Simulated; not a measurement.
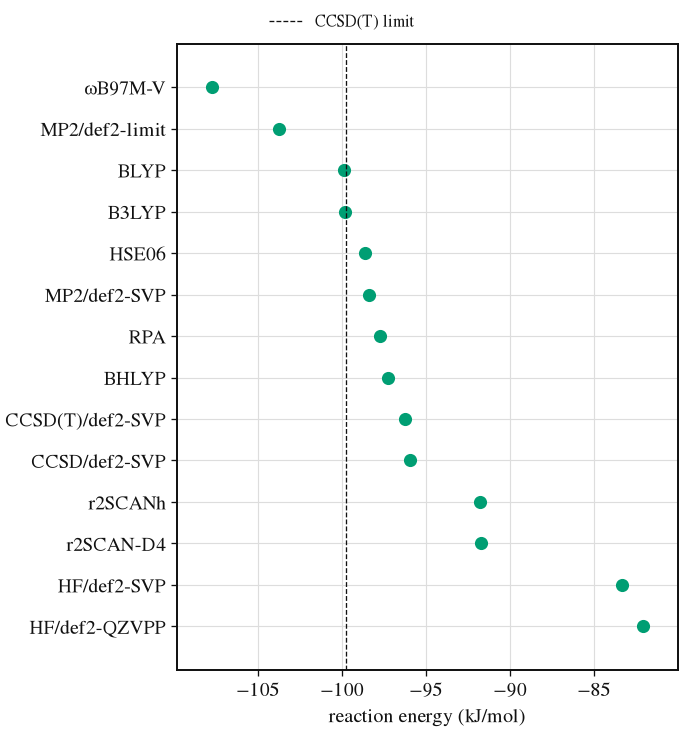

Electronic reaction energy of GeH₃Cl ([Cl][GeH3]) + CF₃ (F[C](F)F) [doublet] → GeH₂Cl ([Cl][GeH2]) [doublet] + CHF₃ (FC(F)F) (SMILES in brackets) at several levels (functionals in def2-TZVPP unless a basis is named), isolated molecules at PBE0-D4 triple-zeta geometries, minima by their frequencies, no zero-point or thermal terms. The line is frozen-core CCSD(T) at the basis limit (MP2 extrapolated from triple and quadruple zeta, plus CCSD(T) less MP2 in a smaller set). RPA holds a correlation term that converges slowly with the basis, so part of the distance to the limit is basis error. No dispersion term is added to BLYP, B3LYP, HSE06, BHLYP and r2SCANh. The distance of MP2/def2-SVP, CCSD(T)/def2-SVP, CCSD/def2-SVP and HF/def2-SVP to the limit includes basis error.

> What range do the values span, the line included?

From −107.8 kJ/mol (ωB97M-V) to −82.1 kJ/mol (HF/def2-QZVPP).

> Give the values.

```csv
level,kJ/mol,less CCSD(T) limit
ωB97M-V,−107.8,−8.0
MP2/def2-limit,−103.7,−4.0
BLYP,−99.9,−0.1
B3LYP,−99.8,0.0
HSE06,−98.6,1.1
MP2/def2-SVP,−98.4,1.3
RPA,−97.7,2.0
BHLYP,−97.2,2.5
CCSD(T)/def2-SVP,−96.2,3.5
CCSD/def2-SVP,−96.0,3.8
r2SCANh,−91.8,7.9
r2SCAN-D4,−91.7,8.1
HF/def2-SVP,−83.3,16.4
HF/def2-QZVPP,−82.1,17.7
CCSD(T) limit,−99.7,0.0
```

Note: no scalar relativity up to krypton; outer-core shells are correlated without core-valence functions, which makes the correlated values less sure.
